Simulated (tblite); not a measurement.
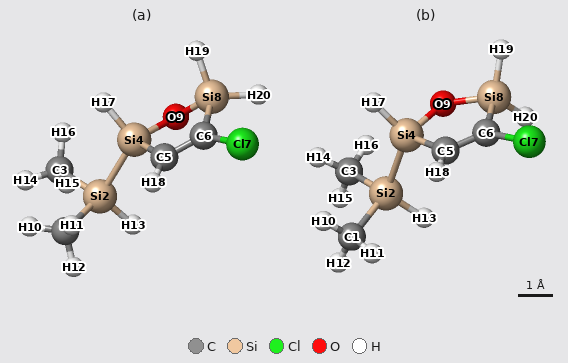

The structure of C₄H₁₁ClOSi₃ before (left) and after (right) a relaxation, at one scale.

The picture is a ball-and-stick view, seen from a free direction.

Level of theory: GFN2-xTB geometry optimisation, gas phase in tblite 0.8.0. 

### What changed between the two?

The largest move after the best rigid fit is that of H11, 1.06 Å. By element the largest moves are H 1.06 Å, O 0.83 Å, Si 0.53 Å, C 0.37 Å, Cl 0.16 Å. Near-neighbour distances that change, for instance: Si8–O9 1.716 → 1.629 Å, C6–Si8 1.815 → 1.895 Å, Si2–Si4 2.231 → 2.310 Å, Si4–C5 1.820 → 1.889 Å. Bond angles that change, for instance: Si4–O9–Si8 100.2° → 120.0°, Si2–Si4–H17 113.2° → 121.5°, C6–Si8–O9 103.2° → 95.7°. Among other motions, torsion angles change about C1–Si2 by about 55°, Si2–C3 by about 50°, Si8–O9 by about 35°. After 138 geometry steps the energy has fallen by 23.1 kcal/mol. Cost: 2.8 s on 1 thread of Intel(R) Xeon(R) Processor @ 2.70GHz (shared host).
